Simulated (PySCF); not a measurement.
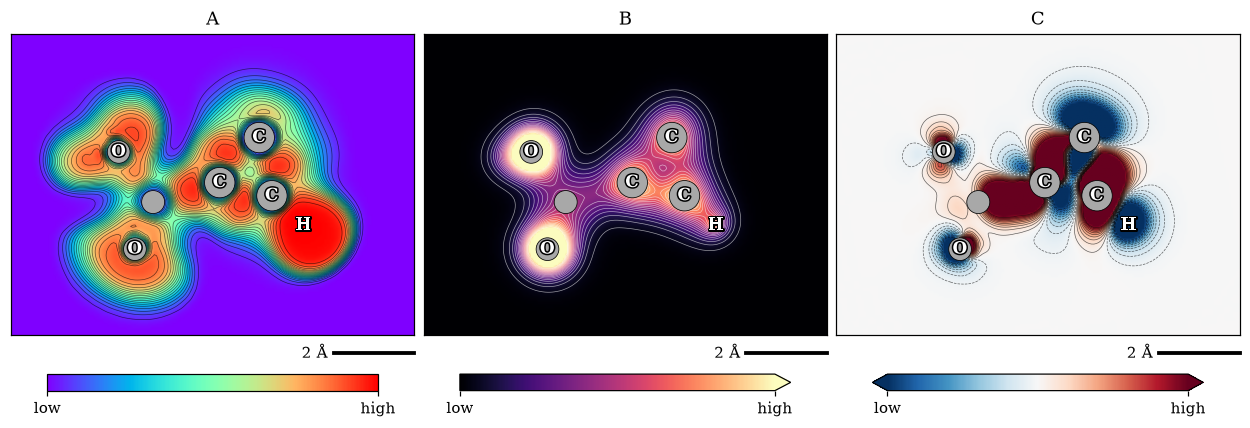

C3H4O3S (charge +1, doublet): 3 fields on the plane of atoms C6, C5 and C7, with unlabelled colour scales. Grey discs cover the atomic cores.

Geometry: GFN2-xTB.

Method: UKS B3LYP, pcH-1 on C H O S, non-relativistic, mean-field spin-orbit, GIAO in PySCF 2.14.0, density-fitted response routines.

Match the panels to the quantities (electron density, electron localisation function and spin density).

Answer. Panel A: electron localisation function. Panel B: electron density. Panel C: spin density (confined to the atoms that carry the unpaired spin). From the grid: C–C (1.33 Å): the density is about 2.2 e/Å³ at the midpoint; the ELF peaks at about 0.85 between the atoms; a multiple bond.

The PySCF run behind this (11 atoms in its input) took 43 s (wall time) on one thread of Arm Neoverse V2, with a peak memory of 0.87 GiB. The host was shared with other jobs, which can slow a run.
